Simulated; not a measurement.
```sh
dft run in.yaml --threads 2 --pin off --events-out ev --progress --plain --max-ram 4352MiB
```

```yaml
crystal:
  periodic: [false, false, false]
  atoms:
    - {symbol: Si, position_ang: [-0.924275, 0.904721, -0.404449]}
    - {symbol: C, position_ang: [0.141819, -0.344380, 0.394103]}
    - {symbol: Si, position_ang: [1.777259, -1.148743, 0.851854]}
    - {symbol: O, position_ang: [-0.049520, -1.586119, 0.698430]}
    - {symbol: H, position_ang: [-0.391483, 2.166517, 0.226142]}
    - {symbol: H, position_ang: [-2.290088, 0.739228, 0.234080]}
    - {symbol: H, position_ang: [2.146809, -1.536585, -0.596730]}
basis:
  gaussian: {orbitals: "def2-TZVPPD.json"}
total_charge: -1
hamiltonian: {xc: {name: B3LYP}, dispersion: d4}
```

Work out the structure from the coordinates.

It has 7 atoms: 1 carbon, 3 hydrogen, 1 oxygen and 2 silicon (CH3OSi2(-)). The point group is C1. Coordination, clear cases only: 2 Si trigonal pyramidal.

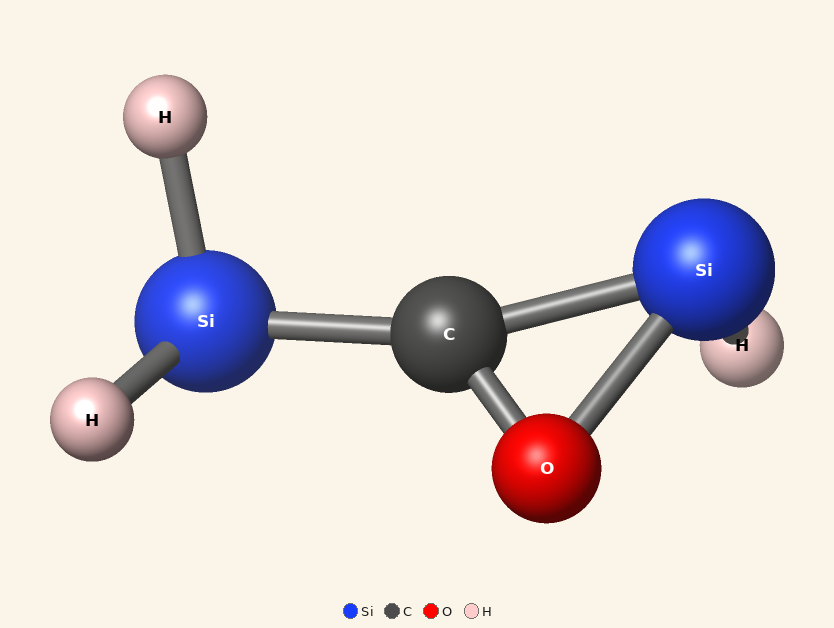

Cost: the B3LYP-D4/def2-TZVPPD run behind this (7 atoms in its input) took 3.7 s of wall time on 2 threads of Arm Neoverse V2. The host was shared, so the time is rough. The program was a development build.
